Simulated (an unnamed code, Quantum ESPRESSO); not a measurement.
**Quantum ESPRESSO and the unnamed code on the carriers of GeCl2 (invented, CdI2 type)**

Wanted: the same band-edge quantities of GeCl2 (invented, CdI2 type) from two programs at one cell.

Program: Quantum ESPRESSO 7.5 and the unnamed code. Level of theory: DFT PBEsol, scalar-relativistic, plane waves, GBRV ultrasoft pseudopotentials, in the first sound run; inputs show where later runs differ. Results are calculated unless marked as measured.

## (1) Set-up

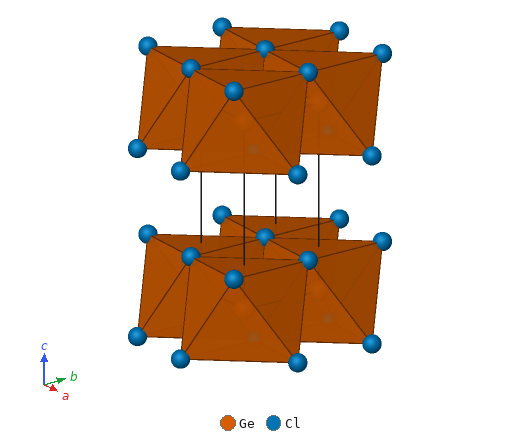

The starting structure, seen slightly off an axis (germanium orange, chlorine blue). Some periodic images of atoms are drawn too.

## (2) Ground state, Quantum ESPRESSO

The self-consistent density of the unstrained cell, on which its band runs build.

File scf.in:

```
&CONTROL
  calculation = 'scf'
  prefix      = 'x'
  outdir      = './tmp'
  pseudo_dir  = './pseudo'
  tprnfor     = .true.
  tstress     = .true.
/
&SYSTEM
  ibrav       = 0
  nat         = 3
  ntyp        = 2
  ecutwfc     = 45.0
  ecutrho     = 270.0
  occupations = 'fixed'
  nbnd        = 16
/
&ELECTRONS
  conv_thr         = 1.0d-12
  mixing_beta      = 0.7
  electron_maxstep = 100
/
ATOMIC_SPECIES
 Ge     72.6300  Ge.upf
 Cl     35.4500  Cl.upf
CELL_PARAMETERS angstrom
     3.851353676    0.000000000    0.000000000
    -1.925676838    3.335370122    0.000000000
     0.000000000    0.000000000    6.236632778
ATOMIC_POSITIONS crystal
 Ge     0.000000000   0.000000000   0.000000000
 Cl     0.333333333   0.666666667   0.235286238
 Cl     0.666666667   0.333333333   0.764713762
K_POINTS automatic
 9 9 4 0 0 0
```

The run is started by

```bash
$ OMP_NUM_THREADS=1 mpirun -n 4 pw.x -nk 4 -in scf.in > scf.out
```

The program printed:

```text
Program PWSCF v.7.5

     This program is part of the open-source Quantum ESPRESSO suite
     for quantum simulation of materials; please cite
         "P. Giannozzi et al., J. Phys.:Condens. Matter 21 395502 (2009);
         "P. Giannozzi et al., J. Phys.:Condens. Matter 29 465901 (2017);
         "P. Giannozzi et al., J. Chem. Phys. 152 154105 (2020);
     in publications or presentations arising from this work. More details at

     Message from routine setup:
     using ibrav=0 with symmetry is DISCOURAGED, use correct ibrav instead

     G-vector sticks info
     --------------------
     sticks:   dense  smooth     PW     G-vecs:    dense   smooth      PW
     Sum         979     661    199                40411    21951    3657

     Using Slab Decomposition

     bravais-lattice index     =            0
     lattice parameter (alat)  =       7.2780  a.u.
     unit-cell volume          =     540.6351 (a.u.)^3
     number of atoms/cell      =            3
     number of atomic types    =            2
     number of electrons       =        28.00
     number of Kohn-Sham states=           16
     kinetic-energy cutoff     =      45.0000  Ry
     charge density cutoff     =     270.0000  Ry
     scf convergence threshold =      1.0E-12
     mixing beta               =       0.7000
     number of iterations used =            8  plain     mixing
     Exchange-correlation= SLA  PW   PSX  PSC
                           (   1   4  10   8   0   0   0)

     celldm(1)=   7.278004  celldm(2)=   0.000000  celldm(3)=   0.000000
     celldm(4)=   0.000000  celldm(5)=   0.000000  celldm(6)=   0.000000

     crystal axes: (cart. coord. in units of alat)
               a(1) = (   1.000000   0.000000   0.000000 )
               a(2) = (  -0.500000   0.866025   0.000000 )
               a(3) = (   0.000000   0.000000   1.619335 )

     reciprocal axes: (cart. coord. in units 2 pi/alat)
               b(1) = (  1.000000  0.577350 -0.000000 )
               b(2) = (  0.000000  1.154701  0.000000 )
               b(3) = (  0.000000 -0.000000  0.617537 )

     PseudoPot. # 1 for Ge read from file:
     ./pseudo/Ge.upf
     Pseudo is Ultrasoft + core correction, Zval = 14.0
     Using radial grid of  873 points,  6 beta functions with:
                l(1) =   0
                l(2) =   0
                l(3) =   1
                l(4) =   1
                l(5) =   2
                l(6) =   2
     Q(r) pseudized with  8 coefficients,  rinner =    1.400   1.400   1.400
                                                       1.400   1.400

     PseudoPot. # 2 for Cl read from file:
     ./pseudo/Cl.upf
     Pseudo is Ultrasoft + core correction, Zval =  7.0
     Using radial grid of  909 points,  6 beta functions with:
                l(1) =   0
                l(2) =   0
                l(3) =   1
                l(4) =   1
                l(5) =   2
                l(6) =   2
     Q(r) pseudized with  8 coefficients,  rinner =    1.300   1.300   1.300
                                                       1.300   1.300

     atomic species   valence    mass     pseudopotential
     Ge               14.00    72.63000     Ge( 1.00)
     Cl                7.00    35.45000     Cl( 1.00)

     12 Sym. Ops., with inversion, found

   Cartesian axes

     site n.     atom                  positions (alat units)
         1        Ge     tau(   1) = (   0.0000000   0.0000000   0.0000000  )
         2        Cl     tau(   2) = (  -0.0000000   0.5773503   0.3810073  )
         3        Cl     tau(   3) = (   0.5000000   0.2886751   1.2383280  )

     number of k points=    43
                       cart. coord. in units 2pi/alat
        k(    1) = (   0.0000000   0.0000000   0.0000000), wk =   0.0061728
        k(    2) = (   0.0000000   0.0000000   0.1543843), wk =   0.0123457
        k(    3) = (   0.0000000   0.0000000  -0.3087687), wk =   0.0061728
        k(    4) = (   0.0000000   0.1283001   0.0000000), wk =   0.0370370
        k(    5) = (   0.0000000   0.1283001   0.1543843), wk =   0.0370370
        k(    6) = (   0.0000000   0.1283001  -0.3087687), wk =   0.0370370
        k(    7) = (   0.0000000   0.2566001   0.0000000), wk =   0.0370370
        k(    8) = (   0.0000000   0.2566001   0.1543843), wk =   0.0370370
        k(    9) = (   0.0000000   0.2566001  -0.3087687), wk =   0.0370370
        k(   10) = (   0.0000000   0.3849002   0.0000000), wk =   0.0370370
        k(   11) = (   0.0000000   0.3849002   0.1543843), wk =   0.0370370
        k(   12) = (   0.0000000   0.3849002  -0.3087687), wk =   0.0370370
        k(   13) = (   0.0000000   0.5132002   0.0000000), wk =   0.0370370
        k(   14) = (   0.0000000   0.5132002   0.1543843), wk =   0.0370370
        k(   15) = (   0.0000000   0.5132002  -0.3087687), wk =   0.0370370
        k(   16) = (   0.1111111   0.1924501   0.0000000), wk =   0.0370370
[...]
k(   36) = (   0.3333333   0.5773503  -0.3087687), wk =   0.0123457
        k(   37) = (   0.0000000   0.1283001  -0.1543843), wk =   0.0370370
        k(   38) = (   0.0000000   0.2566001  -0.1543843), wk =   0.0370370
        k(   39) = (   0.0000000   0.3849002  -0.1543843), wk =   0.0370370
        k(   40) = (   0.0000000   0.5132002  -0.1543843), wk =   0.0370370
        k(   41) = (  -0.1111111   0.3207501  -0.1543843), wk =   0.0740741
        k(   42) = (  -0.1111111   0.4490502  -0.1543843), wk =   0.0740741
        k(   43) = (  -0.2222222   0.5132002  -0.1543843), wk =   0.0740741

     Dense  grid:    40411 G-vectors     FFT dimensions: (  40,  40,  64)

     Smooth grid:    21951 G-vectors     FFT dimensions: (  32,  32,  54)

     Initial potential from superposition of free atoms

     starting charge      27.9992, renormalised to      28.0000

     negative rho (up, down):  3.053E-02 0.000E+00
     Starting wfcs are   17 randomized atomic wfcs

     per-process dynamical memory:    56.7 Mb

     Self-consistent Calculation

     iteration #  1     ecut=    45.00 Ry     beta= 0.70
     Davidson diagonalization with overlap
     ethr =  1.00E-02,  avg # of iterations =  2.0

     Threshold (ethr) on eigenvalues was too large:
     Diagonalizing with lowered threshold

     Davidson diagonalization with overlap
     ethr =  3.57E-04,  avg # of iterations =  2.0

     negative rho (up, down):  3.115E-02 0.000E+00

     total energy              =    -279.72474285 Ry
     estimated scf accuracy    <       0.08741771 Ry

     iteration #  2     ecut=    45.00 Ry     beta= 0.70
     Davidson diagonalization with overlap
     ethr =  3.12E-04,  avg # of iterations =  3.1

[...]
total energy              =    -279.76359986 Ry
     estimated scf accuracy    <       0.00000001 Ry

     iteration #  9     ecut=    45.00 Ry     beta= 0.70
     Davidson diagonalization with overlap
     ethr =  5.25E-11,  avg # of iterations =  2.0

     negative rho (up, down):  2.997E-02 0.000E+00

     total energy              =    -279.76359986 Ry
     estimated scf accuracy    <          1.8E-09 Ry

     iteration # 10     ecut=    45.00 Ry     beta= 0.70
     Davidson diagonalization with overlap
     ethr =  6.49E-12,  avg # of iterations =  2.8

     negative rho (up, down):  2.997E-02 0.000E+00

     total energy              =    -279.76359986 Ry
     estimated scf accuracy    <          8.8E-12 Ry

     iteration # 11     ecut=    45.00 Ry     beta= 0.70
     Davidson diagonalization with overlap
     ethr =  1.00E-13,  avg # of iterations =  4.5

     negative rho (up, down):  2.997E-02 0.000E+00

     total energy              =    -279.76359986 Ry
     estimated scf accuracy    <          5.6E-12 Ry

     iteration # 12     ecut=    45.00 Ry     beta= 0.70
     Davidson diagonalization with overlap
     ethr =  1.00E-13,  avg # of iterations =  1.0

     negative rho (up, down):  2.997E-02 0.000E+00

     End of self-consistent calculation

          k = 0.0000 0.0000 0.0000 (  2767 PWs)   bands (ev):

   -21.0884 -21.0884 -21.0875 -21.0821 -21.0821 -12.1838 -11.3783  -3.8820
     0.7950   0.7950   0.8369   0.8369   1.1898   1.7660   5.3290   6.7864

          k = 0.0000 0.0000 0.1544 (  2761 PWs)   bands (ev):

   -21.0884 -21.0884 -21.0874 -21.0821 -21.0821 -12.1493 -11.4262  -3.7975
     0.7262   0.7694   0.7694   0.8675   0.8675   2.1994   5.2600   6.7489

          k = 0.0000 0.0000-0.3088 (  2786 PWs)   bands (ev):

   -21.0884 -21.0884 -21.0874 -21.0821 -21.0821 -12.1099 -11.4789  -3.7084
     0.4318   0.7548   0.7548   0.8872   0.8872   2.4632   5.1873   6.7122

          k = 0.0000 0.1283 0.0000 (  2769 PWs)   bands (ev):

   -21.0894 -21.0880 -21.0869 -21.0823 -21.0817 -12.1180 -11.3516  -3.9187
     0.1244   0.5112   0.6056   0.9843   1.1744   2.2567   5.6961   6.5823

          k = 0.0000 0.1283 0.1544 (  2757 PWs)   bands (ev):

   -21.0894 -21.0880 -21.0868 -21.0823 -21.0817 -12.0846 -11.3969  -3.8557
     0.2270   0.5394   0.5483   0.8912   0.9418   2.4314   5.6661   6.6608

          k = 0.0000 0.1283-0.3088 (  2762 PWs)   bands (ev):

   -21.0894 -21.0880 -21.0869 -21.0823 -21.0817 -12.0463 -11.4471  -3.7856
     0.2219   0.5195   0.5431   0.7111   0.9531   2.5869   5.5856   6.7563

          k = 0.0000 0.2566 0.0000 (  2747 PWs)   bands (ev):

   -21.0920 -21.0873 -21.0857 -21.0824 -21.0803 -11.9374 -11.2882  -4.0671
    -0.6621   0.0827   0.1570   1.0120   1.1068   2.6026   6.0083   6.9043

          k = 0.0000 0.2566 0.1544 (  2752 PWs)   bands (ev):

   -21.0920 -21.0873 -21.0857 -21.0824 -21.0803 -11.9078 -11.3257  -4.0562
    -0.4826   0.0994   0.1985   0.8443   0.9535   2.5136   6.2074   7.0600

          k = 0.0000 0.2566-0.3088 (  2738 PWs)   bands (ev):

[...]
k = 0.0000 0.3849 0.0000 (  2760 PWs)   bands (ev):

[...]
k = 0.0000 0.3849 0.1544 (  2759 PWs)   bands (ev):

[...]
k = 0.0000 0.3849-0.3088 (  2748 PWs)   bands (ev):

[...]
k = 0.0000 0.5132 0.0000 (  2746 PWs)   bands (ev):

[...]
k = 0.0000 0.5132 0.1544 (  2756 PWs)   bands (ev):

[...]
k = 0.0000 0.5132-0.3088 (  2754 PWs)   bands (ev):

[...]
k = 0.1111 0.1925 0.0000 (  2755 PWs)   bands (ev):

[...]
k = 0.1111 0.1925 0.1544 (  2754 PWs)   bands (ev):

[...]
k = 0.1111 0.1925-0.3088 (  2746 PWs)   bands (ev):

[...]
k = 0.1111 0.3208 0.0000 (  2757 PWs)   bands (ev):

[...]
k = 0.1111 0.3208 0.1544 (  2755 PWs)   bands (ev):

[...]
k = 0.1111 0.3208-0.3088 (  2748 PWs)   bands (ev):

[...]
k = 0.1111 0.4491 0.0000 (  2756 PWs)   bands (ev):

[...]
k = 0.1111 0.4491 0.1544 (  2756 PWs)   bands (ev):

[...]
k = 0.1111 0.4491-0.3088 (  2762 PWs)   bands (ev):

[...]
k = 0.1111 0.5774 0.0000 (  2762 PWs)   bands (ev):

[...]
k = 0.1111 0.5774 0.1544 (  2755 PWs)   bands (ev):

[...]
k = 0.1111 0.5774-0.3088 (  2770 PWs)   bands (ev):

[...]
k = 0.2222 0.3849 0.0000 (  2762 PWs)   bands (ev):

[...]
k = 0.2222 0.3849 0.1544 (  2755 PWs)   bands (ev):

[...]
k = 0.2222 0.3849-0.3088 (  2758 PWs)   bands (ev):

[...]
k = 0.2222 0.5132 0.0000 (  2760 PWs)   bands (ev):

[...]
k = 0.2222 0.5132 0.1544 (  2761 PWs)   bands (ev):

[...]
k = 0.2222 0.5132-0.3088 (  2752 PWs)   bands (ev):

[...]
k = 0.3333 0.5774 0.0000 (  2778 PWs)   bands (ev):

[...]
k = 0.3333 0.5774 0.1544 (  2754 PWs)   bands (ev):

[...]
k = 0.3333 0.5774-0.3088 (  2754 PWs)   bands (ev):

[...]
k = 0.0000 0.1283-0.1544 (  2757 PWs)   bands (ev):

[...]
k = 0.0000 0.2566-0.1544 (  2752 PWs)   bands (ev):

[...]
k = 0.0000 0.3849-0.1544 (  2759 PWs)   bands (ev):

[...]
k = 0.0000 0.5132-0.1544 (  2756 PWs)   bands (ev):

   -21.0971 -21.0871 -21.0856 -21.0805 -21.0765 -11.4709 -11.2522  -4.5797
    -1.6065  -0.2770  -0.1373   0.8709   0.8920   2.2213   6.2385   7.5305

          k =-0.1111 0.3208-0.1544 (  2755 PWs)   bands (ev):

   -21.0934 -21.0877 -21.0849 -21.0824 -21.0789 -11.7554 -11.2784  -4.2133
    -1.0288  -0.3334   0.1650   0.7560   1.0294   2.6802   6.3019   7.0927

          k =-0.1111 0.4491-0.1544 (  2756 PWs)   bands (ev):

   -21.0957 -21.0878 -21.0849 -21.0812 -21.0774 -11.5315 -11.2422  -4.4891
    -1.4604  -0.4578  -0.1549   0.7261   0.9731   2.5134   6.4257   7.4549

          k =-0.2222 0.5132-0.1544 (  2761 PWs)   bands (ev):

   -21.0945 -21.0897 -21.0834 -21.0810 -21.0781 -11.3874 -11.2410  -4.6094
    -1.3732  -0.9347  -0.4176   0.6225   0.9067   2.6602   6.9881   7.4538

     highest occupied, lowest unoccupied level (ev):     2.8450    5.1873

!    total energy              =    -279.76359986 Ry
     estimated scf accuracy    <          6.0E-13 Ry

     The total energy is the sum of the following terms:
     one-electron contribution =    -196.82023405 Ry
     hartree contribution      =     115.01949519 Ry
     xc contribution           =     -76.16451878 Ry
     ewald contribution        =    -121.79834222 Ry

     convergence has been achieved in  12 iterations

     negative rho (up, down):  2.997E-02 0.000E+00

     Forces acting on atoms (cartesian axes, Ry/au):

     atom    1 type  1   force =     0.00000000    0.00000000    0.00000000
     atom    2 type  2   force =     0.00000000    0.00000000    0.00001732
     atom    3 type  2   force =     0.00000000    0.00000000   -0.00001732

     Total force =     0.000024     Total SCF correction =     0.000002

     Computing stress (Cartesian axis) and pressure

     negative rho (up, down):  2.997E-02 0.000E+00
          total   stress  (Ry/bohr**3)                   (kbar)     P=       -0.41
  -0.00000298  -0.00000000   0.00000000           -0.44       -0.00        0.00
  -0.00000000  -0.00000298   0.00000000           -0.00       -0.44        0.00
   0.00000000   0.00000000  -0.00000247            0.00        0.00       -0.36

     Writing all to output data dir ./tmp/x.save/ :
     XML data file, charge density, pseudopotentials, collected wavefunctions

   JOB DONE.
```

It took 13 s on 4 MPI ranks of Arm Neoverse V1, shared host; peak memory 0.1 GiB.

This step gave:

```
free energy                  : -3806.3777 eV
energy per atom              : -1268.7926 eV
volume per atom              : 26.70 Å³
pressure                     : -0.04133 GPa
gap on the ground-state mesh : 2.342 eV
```

At this level the gap is 2.34 eV on the k-mesh of the self-consistent run, which can miss the band edges.

(Part 1 of 4 ends here.)

[Launcher and loader lines and one remark on files are left out of these logs.]

[Logs are printed without paths, hosts, clocks, repeated set-up lines and the standing remarks that a program may print on its own settings, such as how far it seeks lower states.]

[Hosts, paths, dates, database ids (printed as entryN), source tags and the programs' standing remarks are cut or masked in the printed files.]
